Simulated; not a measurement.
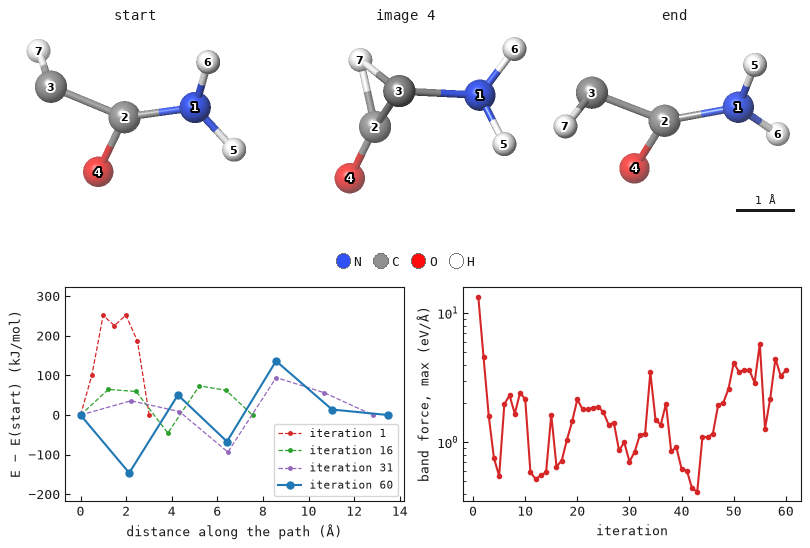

NEB run on C$_{2}$H$_{3}$NO. Images are numbered from 0 (start) to 6 (end). The plot follows the band through its iterations. A ball-and-stick model, seen at a tilt.

Computed with an electronic-structure code, RKS PBE0-D4/def2-SVP.

Input
```yaml
crystal:
  periodic: [false, false, false]
  atoms:
    - { symbol: "N", position_ang: [-0.737714, 0.793748, -0.188271] }
    - { symbol: C, position_ang: [0.089528, -0.242732, -0.132658] }
    - { symbol: C, position_ang: [1.404855, -0.582929, 0.177753] }
    - { symbol: O, position_ang: [-0.098211, -1.416336, -0.539935] }
    - { symbol: H, position_ang: [-1.618874, 0.701593, -0.67872] }
    - { symbol: H, position_ang: [-0.440856, 1.705729, 0.128547] }
    - { symbol: H, position_ang: [1.462471, -1.027173, 1.187584] }
basis:
  gaussian: { orbitals: def2-SVP }
hamiltonian:
  xc: pbe0
  dispersion: d4
neb:
  order_check: false
  images: 5
  f_tol: 0.03
  max_iterations: 60
  final_atoms:
    - { symbol: "N", position_ang: [-0.71176285, 0.81316944, -0.20521084] }
    - { symbol: C, position_ang: [0.09626643, -0.23758731, -0.1366308] }
    - { symbol: C, position_ang: [0.56893978, -1.20345778, 0.75007733] }
    - { symbol: O, position_ang: [0.68069834, -0.83701466, -1.07328444] }
    - { symbol: H, position_ang: [-1.16607944, 1.16765642, 0.62432912] }
    - { symbol: H, position_ang: [-0.98785964, 1.16971144, -1.11201792] }
    - { symbol: H, position_ang: [1.58099639, -0.94057756, 1.10703754] }
  initial_path:
    images:
      - { positions_ang: [[-0.737714, 0.793748, -0.188271], [0.089528, -0.242732, -0.132658], [1.404855, -0.582929, 0.177753], [-0.098211, -1.416336, -0.539935], [-1.618874, 0.701593, -0.67872], [-0.440856, 1.705729, 0.128547], [1.462471, -1.027173, 1.187584]] }
      - { positions_ang: [[-0.74220419, 0.83095031, -0.13694804], [0.07451034, -0.17919507, -0.07251941], [1.23264481, -0.68702703, 0.26605519], [0.11907601, -1.27928267, -0.6199955], [-1.66820204, 0.68159689, -0.52132937], [-0.46099871, 1.70886892, -0.13338061], [1.50637278, -1.14401134, 1.17241773]] }
      - { positions_ang: [[-0.74669438, 0.86815261, -0.08562508], [0.05949268, -0.11565814, -0.01238082], [1.06043463, -0.79112506, 0.35435738], [0.33636302, -1.14222934, -0.70005599], [-1.71753009, 0.66160077, -0.36393874], [-0.48114142, 1.71200883, -0.39530822], [1.55027456, -1.26084968, 1.15725146]] }
      - { positions_ang: [[-0.75118457, 0.90535492, -0.03430212], [0.04447502, -0.05212121, 0.04775778], [0.88822444, -0.8952231, 0.44265957], [0.55365003, -1.00517601, -0.78011649], [-1.76685813, 0.64160466, -0.20654811], [-0.50128413, 1.71514875, -0.65723582], [1.59417634, -1.37768801, 1.14208519]] }
      - { positions_ang: [[-0.738044, 0.87462642, -0.09127169], [0.06173883, -0.11394324, -0.01370508], [0.78179622, -0.99796799, 0.54513216], [0.59599947, -0.94912223, -0.87783914], [-1.56659857, 0.81695525, 0.07041097], [-0.66347597, 1.53333631, -0.80882986], [1.58978302, -1.23198453, 1.13040264]] }
      - { positions_ang: [[-0.72490343, 0.84389793, -0.14824127], [0.07900263, -0.17576527, -0.07516794], [0.675368, -1.10071288, 0.64760475], [0.6383489, -0.89306844, -0.97556179], [-1.36633901, 0.99230584, 0.34737005], [-0.8256678, 1.35152388, -0.96042389], [1.58538971, -1.08628104, 1.11872009]] }
      - { positions_ang: [[-0.71176285, 0.81316944, -0.20521084], [0.09626643, -0.23758731, -0.1366308], [0.56893978, -1.20345778, 0.75007733], [0.68069834, -0.83701466, -1.07328444], [-1.16607944, 1.16765642, 0.62432912], [-0.98785964, 1.16971144, -1.11201792], [1.58099639, -0.94057756, 1.10703754]] }
```

Launched with:
```bash
dft run input.yaml --threads 1 --pin off --max-ram 2048MiB --backend cpu --events-out ev --progress --plain --runs-dir out
```

> Judge this run.

The result isn't final. The band hadn't converged when the run stopped after 60 iterations. The largest component of the band force went from 13 to 3.6 eV/Å. The barrier read from it is provisional: over the last two iterations the highest image moved from 157.1 kJ/mol to 136.3 kJ/mol. The first iteration put the highest image at 252.1 kJ/mol. Relative to the start the highest point is image 4 at +136.3 kJ/mol and the end lies at 0.0 kJ/mol, but the profile dips to −146.1 kJ/mol at image 1 on the way, so there may be more than one step; on an unconverged band the side maxima are provisional.

Cost: 9.4 min on 1 thread of Arm Neoverse V1, on a shared host, peak memory 0.13 GiB.
